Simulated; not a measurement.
# Which axis? Three views of SnO

SnO in the trigonal space group P3̄m1, a = 3.896 Å and c = 6.758 Å. The picture shows the structure after relaxing cell and atoms with PBE.

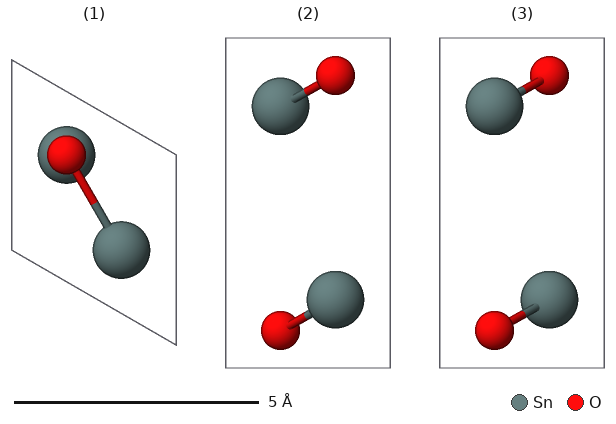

## Read from the plot

1. Which panel looks down c?

## Answers

1. Panel (1). Down c the outline of a hexagonal cell is a rhombus with angles of 60° and 120°, 3.90 Å on a side. The other two show rectangles of 3.37 by 6.76 Å, since a and b make an angle of 120° and so one of them is seen foreshortened.

Atoms that lie behind one another merge in such a view: the 4 balls drawn show at 4 places down a, 4 places down b and 2 places down c.

The structure was constructed for the calculation and doesn't come from an experiment.

The run (cell relaxation, PBE, SnO, 4 atoms, k-mesh 9×9×4, cutoff 420 eV) took 5.3 s on 4 threads of Arm Neoverse V2, shared host.
